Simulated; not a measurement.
Run report: CdAgF4, single-point calculation

- system: CdAgF4 (6 atoms in the cell)
- method: DFT, PBEsol, plane waves, PAW, spin-polarised

The structure was made by a generator, so it may or may not be a known phase. Figures and captions count atoms from 1; the log counts them from 0 in places.

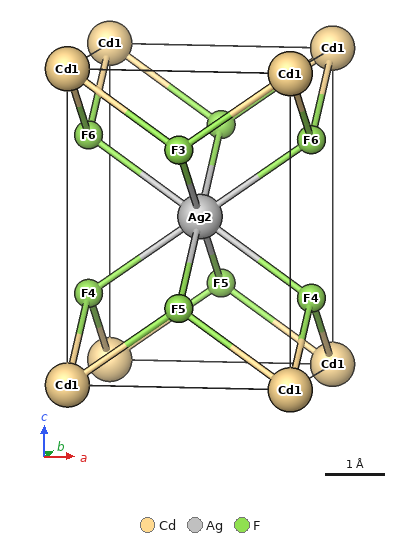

*The structure as given in the input (ball-and-stick view of the cell of the calculation, seen slightly off an axis; atoms are numbered from 1 in the order of the input). An atom can appear more than once, as a periodic image.*

Near neighbours in the periodic cell (some may lie outside the picture): Cd has 8 F at 2.37 Å; Ag has 8 F at 2.38 Å; F has 2 Ag at 2.38 Å and 2 Cd at 2.37 Å.

## Input
```yaml
crystal:
  lattice:
    - [3.885745, 0.0, 0.0]
    - [0.0, 3.885745, 0.0]
    - [0.0, 0.0, 5.453864]
  atoms:
    - { symbol: Cd, position: [0.0, 0.0, 0.0] }
    - { symbol: Ag, position: [0.5, 0.5, 0.5], spin: 0.59 }
    - { symbol: F, position: [0.5, 0.0, 0.750471], spin: 0.13 }
    - { symbol: F, position: [0.0, 0.5, 0.249529], spin: 0.13 }
    - { symbol: F, position: [0.5, 0.0, 0.249529], spin: 0.13 }
    - { symbol: F, position: [0.0, 0.5, 0.750471], spin: 0.13 }
basis:
  ecutwfc: 420
  ecutrho_ratio: 12
kpoints:
  mp_grid: { grid: [10, 10, 8] }
hamiltonian:
  xc: pbesol
scf:
  occupations: { method: gaussian, width: 0.1 }
output:
  forces: true
  eigenvalues: true
  stress: true
magnetization:
  spin_polarized: true
```

Hardware: 4 threads of Arm Neoverse V1, 24 GiB of memory available, shared host.

Launch command:
```bash
dft run input.yaml --threads 4 --pin off --max-ram 8192MiB --backend cpu --events-out ev --progress --plain --runs-dir out
```

## What the program printed
```
Engine: dft, aarch64-unknown-linux-gnu
Pseudopotentials: kind: paw
Pseudopotential: Cd, paw, valence charge 20, recommended cutoff 420 eV (normal), Cd.paw
Pseudopotential: Ag, paw, valence charge 19, recommended cutoff 420 eV (normal), Ag.paw
Pseudopotential: F, paw, valence charge 7, recommended cutoff 420 eV (normal), F.paw
Functional definition: PBEsol
  exchange = pbesol_x
  correlation = pbesol_c
Crystal: 6 atoms, lattice volume = 82.348 Å³
Basis set: ecut = 420 eV, 1643 PW (Γ), exchange–correlation on 90×90×128 points (8 copies of the dense FFT grid, shifted against one another)
Bands: 41, of which v1, the nominal top of the filled ones, is band 34 counted from 1 (33 counted from 0)
Symmetry: 16 space group operations
Space group: P4/mmm (ITA 123), of the structure as read, at distance tolerance 4.4e-5 Å
Magnetic group: BNS 123.339 (UNI 999), of the structure as read, at distance tolerance 4.4e-5 Å
k-points: 105 of 800
Non-local potential: Cd, projectors of the file, l = 0: 3, l = 1: 2, l = 2: 2, l = 3: 1
Non-local potential: Ag, projectors of the file, l = 0: 3, l = 1: 2, l = 2: 2, l = 3: 1
Non-local potential: F, projectors of the file, l = 0: 2, l = 1: 2, l = 2: 1
PAW form: soft (Blöchl's): semilocal exchange-correlation on the pseudo side does not see the compensation charge
PAW frozen core: Cd, regenerated for the run's functional, and the local potential with it (the file was generated under x = pbe(κ = 0.804, μ = 0.2195149727645171), c = pbe(β = 0.06672455060314922))
PAW frozen core: Ag, regenerated for the run's functional, and the local potential with it (the file was generated under x = pbe(κ = 0.804, μ = 0.2195149727645171), c = pbe(β = 0.06672455060314922))
PAW frozen core: F, regenerated for the run's functional, and the local potential with it (the file was generated under x = pbe(κ = 0.804, μ = 0.2195149727645171), c = pbe(β = 0.06672455060314922))
PAW one-centre angular grid: Cd, 590 points (default); XC on 64 Gauss nodes
PAW one-centre angular grid: Ag, 590 points (default); XC on 64 Gauss nodes
PAW one-centre angular grid: F, 110 points (default); XC on 64 Gauss nodes
Initial density: superposition of atomic densities (chi_scale 0.1, normalization cell, long waves kept (reshape's long-wave potential 0.10 eV rms))
Starting moments: Σ|m| = 1.11 μB on 5 of 6 sites
Initial wavefunctions: pseudopotential atomic-orbital guess
Functional: x = pbesol(κ = 0.804, μ = 0.12345679012345678), c = pbesol(β = 0.046)
SCF iter   1: F=—  HF=-18917.287122 eV  |F-HF|=—  |Δ(HF+E_count)|=         —  Δρ=1.28e-1 (↑1.08e-1 ↓1.28e-1)  dr2=4.07e1  dr2_m=2.63e-1  M=0.685 μB ∫|m|=0.732 μB  β_m=0.30  ethr=3.10e-3  ⟨swp⟩=6.2  Hψ=32038  notcnv=0  defer=3
preconditioner: auto → Kerker (q_TF=auto, 2.636 Å⁻¹)  [metal: Δε(μ)=0.005 eV  Ē_g=15.343 eV  σ=0.100 eV  W_gap=0.03  n_scr=28 (ndim 8)  ℏωp=29.2 eV  f_vac=0.109  D(μ)=6.64/eV (n_scr^D=90)]
spin=Collinear: Kerker preconditioning applied to the charge; magnetization (m = ρ↑ − ρ↓) channel mixes plain (no charge-response kernel on spin).
SCF iter   2: F=—  HF=-18908.593869 eV  |F-HF|=—  |Δ(HF+E_count)|=    8.69e0  Δρ=5.53e-2 (↑4.41e-2 ↓5.53e-2)  dr2=9.09e0  dr2_m=8.56e-2  M=0.897 μB ∫|m|=0.943 μB  β_m=0.30  ethr=3.10e-3  ⟨swp⟩=3.0  Hψ=18946  notcnv=0  defer=503
spin-set hold released at iteration 2 (site moments show no strong build): the magnetisation degrees of freedom join the quasi-Newton model from the next iteration; the mixer history was kept
SCF iter   3: F=—  HF=-18906.472822 eV  |F-HF|=—  |Δ(HF+E_count)|=    2.12e0  Δρ=2.57e-2 (↑2.09e-2 ↓2.57e-2)  dr2=1.42e0  dr2_m=5.57e-2  M=0.948 μB ∫|m|=1.001 μB  β_m=0.30  ethr=3.10e-3  ⟨swp⟩=3.0  Hψ=18701  notcnv=0  defer=504
SCF iter   4: F=—  HF=-18906.269231 eV  |F-HF|=—  |Δ(HF+E_count)|=   2.04e-1  Δρ=1.21e-2 (↑1.03e-2 ↓1.21e-2)  dr2=5.72e-1  dr2_m=1.67e-2  M=0.996 μB ∫|m|=1.037 μB  β_m=0.36  ethr=2.12e-3  ⟨swp⟩=2.9  Hψ=16635  notcnv=0  defer=519
SCF iter   5: F=—  HF=-18906.115753 eV  |F-HF|=—  |Δ(HF+E_count)|=   1.53e-1  Δρ=6.16e-3 (↑6.16e-3 ↓6.13e-3)  dr2=1.30e-1  dr2_m=2.50e-3  M=1.000 μB ∫|m|=1.045 μB  β_m=0.60  ethr=8.53e-4  ⟨swp⟩=2.3  Hψ=15923  notcnv=0  defer=534
SCF iter   6: F=—  HF=-18906.086955 eV  |F-HF|=—  |Δ(HF+E_count)|=   2.88e-2  Δρ=1.66e-3 (↑1.66e-3 ↓1.66e-3)  dr2=2.41e-2  dr2_m=1.02e-4  M=1.000 μB ∫|m|=1.051 μB  β_m=0.76  ethr=1.94e-4  ⟨swp⟩=2.0  Hψ=15166  notcnv=0  defer=533
SCF iter   7: F=—  HF=-18906.086053 eV  |F-HF|=—  |Δ(HF+E_count)|=   9.01e-4  Δρ=1.18e-3 (↑9.46e-4 ↓1.18e-3)  dr2=3.55e-3  dr2_m=2.54e-4  M=1.000 μB ∫|m|=1.054 μB  β_m=0.78  ethr=3.60e-5  ⟨swp⟩=2.1  Hψ=12746  notcnv=0  defer=533
SCF iter   8: F=—  HF=-18906.087842 eV  |F-HF|=—  |Δ(HF+E_count)|=   1.79e-3  Δρ=5.98e-4 (↑3.90e-4 ↓5.98e-4)  dr2=5.71e-4  dr2_m=9.90e-5  M=1.000 μB ∫|m|=1.055 μB  β_m=0.89  ethr=5.29e-6  ⟨swp⟩=2.5  Hψ=16781  notcnv=0  defer=535
SCF iter   9: F=—  HF=-18906.088863 eV  |F-HF|=—  |Δ(HF+E_count)|=   1.02e-3  Δρ=4.25e-4 (↑1.20e-4 ↓4.25e-4)  dr2=1.78e-4  dr2_m=3.72e-5  M=1.000 μB ∫|m|=1.055 μB  β_m=0.94  ethr=8.52e-7  ⟨swp⟩=2.0  Hψ=12520  notcnv=0  defer=535
SCF iter  10: F=—  HF=-18906.088942 eV  |F-HF|=—  |Δ(HF+E_count)|=   7.90e-5  Δρ=1.07e-4 (↑4.76e-5 ↓1.07e-4)  dr2=2.61e-5  dr2_m=1.09e-6  M=1.000 μB ∫|m|=1.054 μB  β_m=0.97  ethr=2.66e-7  ⟨swp⟩=2.0  Hψ=11975  notcnv=0  defer=535
SCF iter  11: F=—  HF=-18906.088928 eV  |F-HF|=—  |Δ(HF+E_count)|=   1.43e-5  Δρ=2.45e-5 (↑2.33e-5 ↓2.45e-5)  dr2=4.77e-6  dr2_m=4.61e-8  M=1.000 μB ∫|m|=1.054 μB  β_m=0.99  ethr=3.90e-8  ⟨swp⟩=2.0  Hψ=12036  notcnv=0  defer=535
SCF iter  12: F=—  HF=-18906.088930 eV  |F-HF|=—  |Δ(HF+E_count)|=   2.05e-6  Δρ=1.91e-5 (↑1.91e-5 ↓1.77e-5)  dr2=2.04e-6  dr2_m=6.12e-9  M=1.000 μB ∫|m|=1.054 μB  β_m=0.99  ethr=7.12e-9  ⟨swp⟩=2.2  Hψ=11488  notcnv=0  defer=535
SCF iter  13: F=—  HF=-18906.088931 eV  |F-HF|=—  |Δ(HF+E_count)|=   1.47e-6  Δρ=1.37e-5 (↑7.49e-6 ↓1.37e-5)  dr2=3.72e-7  dr2_m=1.68e-8  M=1.000 μB ∫|m|=1.054 μB  β_m=1.00  ethr=3.05e-9  ⟨swp⟩=2.0  Hψ=12747  notcnv=0  defer=535
SCF iter  14: F=—  HF=-18906.088931 eV  |F-HF|=—  |Δ(HF+E_count)|=   2.06e-7  Δρ=5.25e-6 (↑2.98e-6 ↓5.25e-6)  dr2=4.53e-8  dr2_m=2.37e-9  M=1.000 μB ∫|m|=1.054 μB  β_m=0.95  ethr=1.49e-10  ⟨swp⟩=10.4  Hψ=37186  notcnv=0
SCF iter  15: F=-18906.088932 eV  HF=-18906.088932 eV  |F-HF|=6.17e-9  |Δ(HF+E_count)|=   5.50e-8  Δρ=9.31e-7 (↑8.87e-7 ↓9.31e-7)  dr2=2.08e-9  dr2_m=3.00e-11  M=1.000 μB ∫|m|=1.054 μB  ethr=6.76e-11  ⟨swp⟩=4.0  Hψ=24934  notcnv=0
SCF 1 converged in 15 iterations: F = -18906.088932 eV  dr2 = 2.08e-9
  greatest PAW one-centre occupation: 1.001 electrons in one spin orbital (limit 2), on the Ag atom at site 1 (counted from 0), in its partial waves of l = 0
```

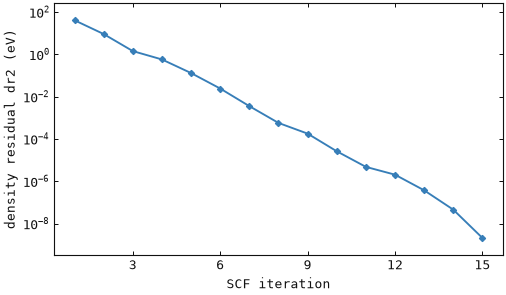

*Convergence of the self-consistent field: density residual dr2 against the SCF iteration.*

The residual falls at every step.

```
SCF converged after 15 iterations
Magnetization: 1.0000 μB (34.0000 up, 33.0000 down)
Absolute magnetization: 1.0533 μB (∫|ρ↑−ρ↓|, with the PAW one-centre terms)
Spin contamination: 0.0007 ħ² per cell (⟨S²⟩ above its minimum at these occupations)
Per-site moments (μB) at R_I (Å): [(0.001957897159170861, 0.9784857211201913), (0.5373120690953623, 0.9797030918507237), (0.11506465182162333, 0.9784857211201914), (0.1150646518216235, 0.9784857211201913), (0.11506465182162343, 0.9784857211201913), (0.11506465182162343, 0.9784857211201914)]
Free energy (F): -18906.088932 eV
Harris-Foulkes:  -18906.088932 eV  (|F-HF|=6.17e-9)
Internal energy: -18906.064930 eV  (E = F + TS)
E sigma→0 (E₀):  -18906.076931 eV
Entropy (-TS):   -0.024001 eV (-4.000 meV/atom)
Fermi energy:    6.262913 eV
--- Per-component energies (eV) ---
  E_band       = -945.151202
  E_kinetic    = 1845.290026
  E_local      = -8236.101747  (includes V_loc(G=0)·N_el)
  E_nonlocal   = 421.570407
  E_hartree    = 3546.739043
  E_xc         = -666.577347
  E_vxc        = -851.619140  (∫ρ·V_xc dr)
  E_paw        = -8625.453141  (= ΣΔE_a)
  E_vpaw       = -1217.770718  (= ΣTr[D̂ρ^β])
  E_aug_tail   = -0.000047  (compensation charges beyond the density's cutoff)
  E_ewald      = -7192.366594
  E_core_change = 0.834469  (= ΣΔE_core)
  E_smearing   = -0.024001  (= −TS)
  E_closure    = -0.000000  (closes the sum)
  Σ components = -18906.088932   (vs F -18906.088932, Δ=0.00e0)
--- Forces (eV/Å), atoms counted from 1 ---
  atom   1  Cd    -0.00000000     0.00000000     0.00000000
  atom   2  Ag     0.00000000     0.00000000     0.00000000
  atom   3  F      0.00000000     0.00000000    -0.01376155
  atom   4  F      0.00000000     0.00000000     0.01376155
  atom   5  F      0.00000000     0.00000000     0.01376155
  atom   6  F      0.00000000     0.00000000    -0.01376155
  max |Σ_I F_I| component: 1.73e-18 eV/Å
--- Stress (GPa, compression-positive) ---
       -5.241993       0.000000       0.000000
        0.000000      -5.241993       0.000000
        0.000000       0.000000      -5.252350
  P = ⅓ Tr σ = -5.2454 GPa (-52.454 kbar)
--- Band table (eV; the first three rows and the last of 210) ---
  k-point 0 ↑: bands = ["-93.1122", "-83.7335", "-54.2428", "-54.2428", "-54.2420", "-47.3198", "-47.1966", "-47.1966", "-15.2935", "-14.8806", "-14.6682", "-14.3446", "0.0548", "0.0548", "0.1622", "0.2803", "0.8600", "1.8420", "2.2553", "2.2553", "2.4640", "2.4640", "2.8540", "4.2267", "4.2267", "4.3277", "4.3504", "4.3965", "4.7526", "4.9413", "4.9413", "5.8259", "6.0245", "6.0245", "8.5284", "13.4881", "14.8830", "17.2517", "17.9562", "17.9562", "18.1632"]
  k-point 1 ↑: bands = ["-93.1122", "-83.7335", "-54.2428", "-54.2428", "-54.2420", "-47.3198", "-47.1966", "-47.1966", "-15.2786", "-14.8971", "-14.6565", "-14.3574", "0.0580", "0.0580", "0.1936", "0.3149", "0.8602", "1.8797", "2.0760", "2.0760", "2.6833", "2.6833", "2.8111", "4.0910", "4.2093", "4.2093", "4.3274", "4.5044", "4.7383", "4.9264", "4.9264", "5.8487", "6.0068", "6.0068", "8.7075", "13.1197", "15.0299", "17.5453", "17.9753", "17.9993", "17.9993"]
  k-point 2 ↑: bands = ["-93.1122", "-83.7335", "-54.2428", "-54.2428", "-54.2420", "-47.3198", "-47.1966", "-47.1966", "-15.2360", "-14.9438", "-14.6229", "-14.3937", "0.0661", "0.0661", "0.2732", "0.4000", "0.8605", "1.8784", "1.8784", "2.0020", "2.7023", "2.9946", "2.9946", "3.6632", "4.1462", "4.1462", "4.3268", "4.5569", "4.7063", "4.8925", "4.8925", "5.8984", "5.9636", "5.9636", "9.1737", "12.3749", "15.2990", "17.2490", "18.1097", "18.1097", "18.6063"]
  k-point 104 ↓: bands = ["-93.1087", "-83.2805", "-54.2404", "-54.2404", "-54.2389", "-46.8252", "-46.7587", "-46.7587", "-14.5830", "-14.5830", "-14.5674", "-14.5674", "0.3557", "0.5928", "0.6690", "0.7684", "0.7684", "1.8572", "1.9036", "1.9281", "2.9603", "3.0607", "3.0607", "3.4400", "3.9686", "3.9686", "4.6675", "4.7453", "4.8345", "4.9925", "5.2698", "5.3113", "5.3113", "6.3789", "12.8339", "14.3404", "16.5405", "16.5405", "16.5996", "16.8211", "17.3868"]
```

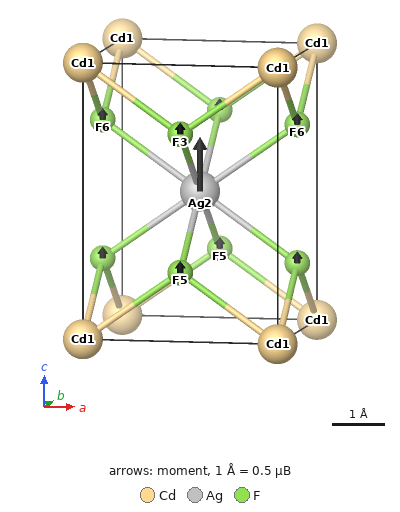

*Magnetic moments of the sites as black arrows (ball-and-stick view of the cell of the calculation, seen slightly off an axis; atoms are numbered from 1 in the order of the input); small moments hardly show. The run is collinear, so the axis drawn is arbitrary.*

Site moments: Ag2 (0.54 μB); all 4 F atoms (0.12 μB). They are counted near the atoms and needn't add up to the moment of the cell.

## Summary

```json
{"quantity": "outcome", "value": "converged"}
{"quantity": "space group (tolerance 0.01 Å)", "value": "P4/mmm (123)"}
{"quantity": "electrons treated", "value": "67"}
{"quantity": "free energy", "value": "−18906.0889 eV"}
{"quantity": "Fermi energy", "value": "6.263 eV"}
{"quantity": "gap on the k-point mesh", "value": "none (metallic)"}
{"quantity": "net moment of the cell", "value": "1.00 μB"}
{"quantity": "integrated absolute moment", "value": "1.05 μB"}
{"quantity": "pressure", "value": "−5.25 GPa"}
{"quantity": "largest force (length of the vector)", "value": "0.014 eV/Å"}
{"quantity": "wall time", "value": "16 s (CPU time 64 s)"}
{"quantity": "peak memory", "value": "0.89 GiB"}
```

## Remarks

Settings chosen away from the usual ones: basis.ecutrho_ratio set to 12. The cell is under a tension of 5.2 GPa at this level, so it is not at its equilibrium volume.
